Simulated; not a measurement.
A series of calculations on BNH₅OCl

### Relaxation

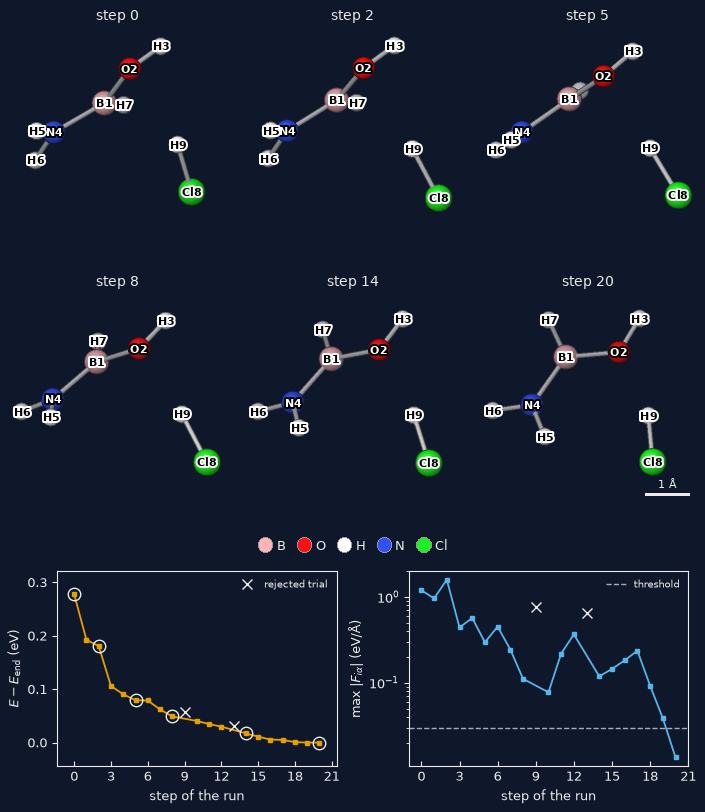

Frames of a relaxation of BNH$_{5}$OCl, marked on the history of the run. The picture is a ball-and-stick view, seen at a tilt.

The run was meant to prepare an end point of a later path (reaction) calculation, from a guessed geometry; whether the relaxed structure still is that end point isn't judged here.

Method: RHF/def2-SVP. Settings: no spin polarisation; force threshold 0.03 eV/Å; at most 50 steps.

### What happens along the run?

The atom that moves furthest after the best rigid fit is H7 (1.60 Å). Largest moves by element: H 1.60 Å, Cl 1.36 Å, O 0.79 Å, B 0.36 Å, N 0.29 Å. Near-neighbour distances that change, for instance: Cl8–H9 1.321 → 1.281 Å, B1–O2 1.390 → 1.373 Å. After 18 accepted moves (20 points after the start) the energy has fallen by 0.277 eV. The largest force component goes from 1.2 to 0.013 eV/Å. The line search rejected the trial steps at points 9, 13 of the run, counted from 0. The run took 35 s on 1 thread of Arm Neoverse V2 (shared host), peak memory 0.14 GiB. From step 0 to 2: Cl8 moves most (0.39 Å), energy −0.097 eV. From step 2 to 5: H7 moves most (0.42 Å), energy −0.102 eV. From step 5 to 8: H7 moves most (0.45 Å), energy −0.030 eV. From step 8 to 14: H and Cl atoms move most (0.39 Å), energy −0.032 eV. From step 14 to 20: H atoms move most (0.36 Å), energy −0.017 eV.

```tsv
step	E − E(0), eV	largest force component, eV/Å	note
0	0.0000	1.1960	
1	-0.0851	0.9636	
2	-0.0967	1.5935	
3	-0.1714	0.4418	
4	-0.1868	0.5683	
5	-0.1982	0.2961	
6	-0.1985	0.4519	
7	-0.2153	0.2438	
8	-0.2284	0.1111	
9	-0.2209	0.7642	rejected
10	-0.2367	0.0773	
11	-0.2426	0.2191	
12	-0.2475	0.3662	
13	-0.2456	0.6568	rejected
14	-0.2600	0.1187	
15	-0.2661	0.1450	
16	-0.2716	0.1826	
17	-0.2723	0.2362	
18	-0.2764	0.0922	
19	-0.2773	0.0385	
20	-0.2774	0.0135
```

Limits of the set-up: the start holds two separate molecules, 2.2 Å apart at their closest, whose relative position is a soft coordinate and is computed without a dispersion correction; Hartree-Fock leaves out electron correlation.

### Relaxation

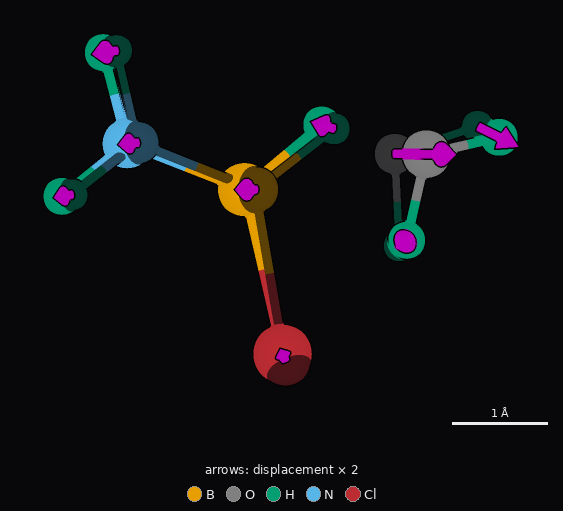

This is a relaxation of BNH5OCl. The starting structure is drawn faded, the final one solid; purple arrows show the displacements, magnified 2 times. The two geometries are superimposed by the best rigid fit.

A ball-and-stick model, seen at a tilt.

The run was meant to prepare an end point of a later path (reaction) calculation, from a guessed geometry; whether the relaxed structure still is that end point isn't judged here.

These are results of RHF/def2-SVP, not measurements.

Input file:
```yaml
crystal:
  periodic: [false, false, false]
  atoms:
    - { symbol: B, position_ang: [0.084317, 0.516774, -0.465544] }
    - { symbol: O, position_ang: [0.004886, -0.091163, 2.079983] }
    - { symbol: H, position_ang: [-0.847232, -0.421407, 2.323241] }
    - { symbol: "N", position_ang: [1.32986, 0.085041, -0.87794] }
    - { symbol: H, position_ang: [1.494506, -0.85974, -1.154374] }
    - { symbol: H, position_ang: [2.152635, 0.646301, -0.806691] }
    - { symbol: H, position_ang: [-0.903741, -0.137912, -0.562917] }
    - { symbol: Cl, position_ang: [-0.104704, 2.277671, 0.038475] }
    - { symbol: H, position_ang: [-0.055926, 0.869135, 2.190268] }
basis:
  gaussian: { orbitals: def2-SVP }
hamiltonian:
  xc: hf
relax:
  f_tol: 0.03
  max_steps: 50
output:
  orbitals: {}
```

Launched with:
```bash
dft run input.yaml --threads 1 --pin off --max-ram 2048MiB --backend cpu --events-out ev --progress --plain --runs-dir out
```

### Atoms of which element are displaced furthest, and by how much?

Oxygen: up to 0.47 Å, against 0.26 Å for hydrogen.

### What happened in the run?

O2 moves most after the best rigid fit: 0.47 Å. Largest moves by element: O 0.47 Å, H 0.26 Å, B 0.17 Å, N 0.14 Å, Cl 0.09 Å. Some distances before and after: B1–Cl8 1.841 → 1.799 Å, O2–H9 0.969 → 0.946 Å. The energy falls by 9.52 kJ/mol in 8 accepted moves (9 points after the start). Largest force component: 1.2 eV/Å at the start, 0.016 eV/Å at the end. The line search rejected the trial step at point 2 of the run, counted from 0.

Limits of the set-up: the start holds two separate molecules, 2.6 Å apart at their closest, whose relative position is a soft coordinate and is computed without a dispersion correction; Hartree-Fock leaves out electron correlation.

### Path

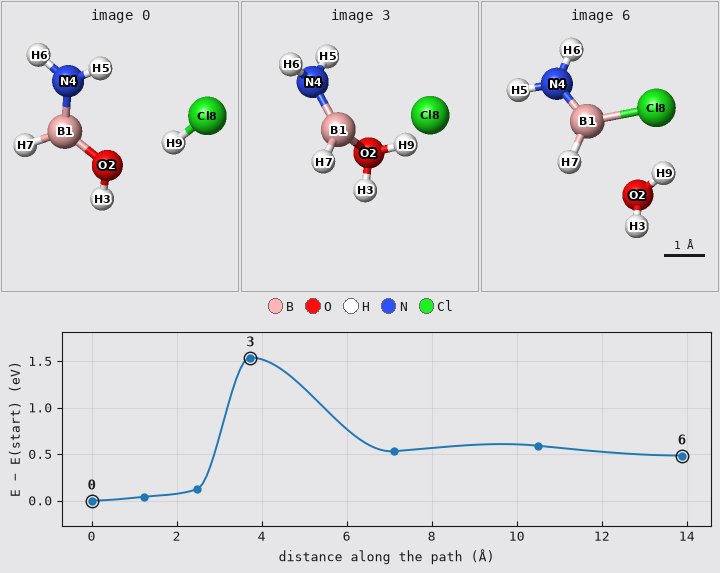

NEB run on BNH₅OCl. Images are numbered from 0 (start) to 6 (end). The picture is a ball-and-stick view, seen at a tilt.

Method: RHF/def2-SVP. Run with 5 movable images; climbing image; force threshold 0.05 eV/Å; iteration limit 60; starting path through a guess of the saddle point.

> Describe the mechanism and the energy profile.

The path has more than one stage, and so few images may leave a stage unresolved. Breaking: B1–O2 (1.37 → 1.53 at the top → 3.24 Å), Cl8–H9 (1.28 → 1.88 at the top → 2.78 Å). Forming: B1–Cl8 (4.03 → 2.47 at the top → 1.80 Å), O2–H9 (2.03 → 1.01 at the top → 0.95 Å). Forward barrier 1.54 eV, backward barrier 1.05 eV, with image 3 at the top; the reaction energy is +0.48 eV. The profile has 2 maxima (images 3, 5) with a dip at image 4 (+0.53 eV), so the process runs in steps. The band converged in 50 iterations. The largest component of the band force went from 110 to 0.04 eV/Å. The climbing image converged on the top of the path. Its vibrational analysis gives one imaginary mode (325i cm⁻¹), as a transition state must have.

Limits of the set-up: Hartree-Fock leaves out electron correlation.

Cost: 4.8 min on 1 thread of Arm Neoverse V2, on a shared host, peak memory 0.15 GiB.
